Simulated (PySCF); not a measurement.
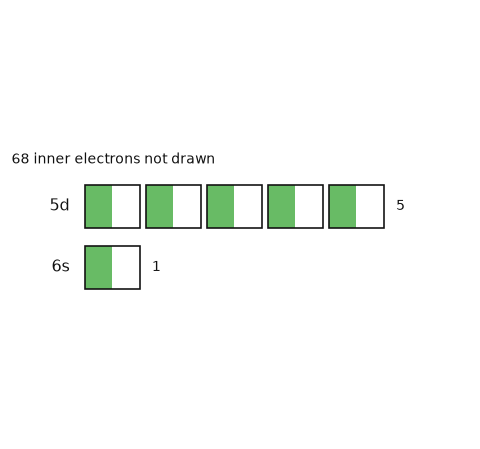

**Figure 1.** The outer shells of the nominal configuration: a box for each of the 2l + 1 orbitals, shaded by the share of the shell that is filled, with the electron count at the right.

**Run report: Re⁺, atomic calculation**

System: Re⁺, configuration 1s2 2s2 2p6 3s2 3p6 3d10 4s2 4p6 4d10 4f14 5s2 5p6 5d5 6s1, multiplicity 7.
Method: unrestricted HF, jorge-DZP-DKH, spin-free X2C-1e, Gaussian nucleus (PySCF).

### Input
```python
from pyscf import gto, scf, dft, mp, cc
import basis_set_exchange as bse
mol = gto.M(atom="Re 0 0 0", charge=1, spin=6, symmetry="D2h",
            basis=gto.basis.parse(bse.get_basis("jorge-DZP-DKH", elements=["Re"], fmt="nwchem", header=False)),
            nucmod="G")
mf = scf.UHF(mol).sfx2c1e()
mf.irrep_nelec = {'Ag': (12, 9), 'B1g': (3, 2), 'B2g': (3, 2), 'B3g': (3, 2), 'Au': (1, 1), 'B1u': (6, 6), 'B2u': (6, 6), 'B3u': (6, 6)}
mf.kernel()
```

The script is an equivalent of what the driver set up; the driver started from orbitals of its own, so the log can be shorter than this script's would be, and it computed the properties (radii, ⟨L²⟩, response) afterwards. It held the occupations shell by shell, which the script's counts by irreducible representation don't always enforce.

Launched within a batch (the task file carries these settings):
```bash
OMP_NUM_THREADS=1 python <driver script> TASK.json OUT
```

### Output (extracts)
```
damping factor = 0
level_shift factor = 0
DIIS = <class 'pyscf.scf.diis.CDIIS'>
diis_start_cycle = 1
diis_space = 10
diis_damp = 0
SCF conv_tol = 1e-09
SCF conv_tol_grad = None
number electrons alpha = 40  beta = 34
cycle= 1 E= -16596.6417155138  delta_E= -2.91e-11  |g|= 1.51e-06  |ddm|= 4.68e-05
converged SCF energy = -16596.6417155138  <S^2> = 12.007302  2S+1 = 7.0020858
```

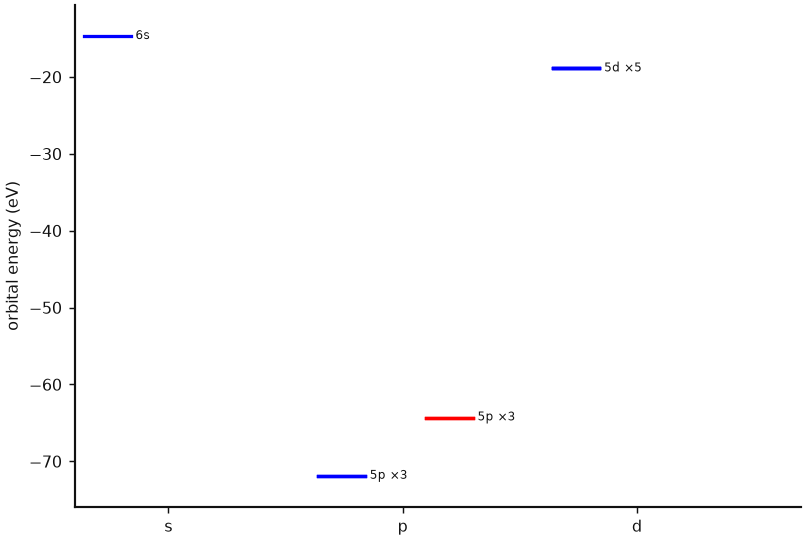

**Figure 2.** Orbital energies of the mean field, from the top down to −71.9 eV, by angular momentum, α spin at the left of each column and β at the right; ×n counts the orbitals under one label. The highest filled orbital is 6s α at −14.7 eV, the lowest empty one s β at −5.32 eV.

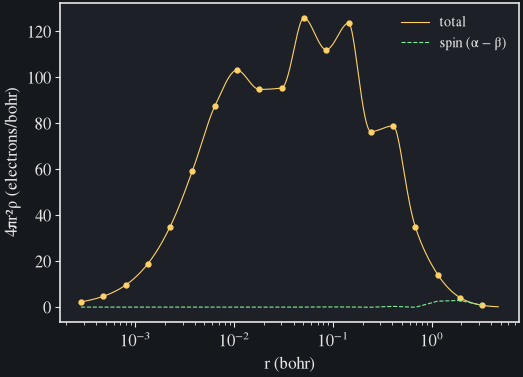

**Figure 3.** Spherically averaged radial density 4πr²ρ of the mean field and its spin part; markers are the stored points, which are sparse, and the line is a monotone interpolation between them. The largest stored value is 126 electrons/bohr at r = 0.051 bohr. Root-mean-square radii of the shells: 4d 0.560, 4f 0.618, 5s 1.21, 5p 1.29, 5d 1.96, 6s 3.40 bohr.

### Results in brief

| quantity | value |
| --- | --- |
| outcome | converged |
| total energy | −16596.6417 hartree |
| ⟨S²⟩ | 12.007 |
| SCF iterations | 1 |
| hardware | 1 thread of AMD EPYC, 163 GiB of memory available, shared host |

### Remarks

Radii and densities are those of the two-component orbitals, without the picture-change correction, so the innermost s shells come out slightly too small (about 1 % for 1s near Z = 40, more for heavier atoms).

Cost: the PySCF run behind this took 0.39 s of wall time on one thread of AMD EPYC 7R43. The machine was shared, so the time is rough. Work shared with other runs, such as the integrals, isn't counted.
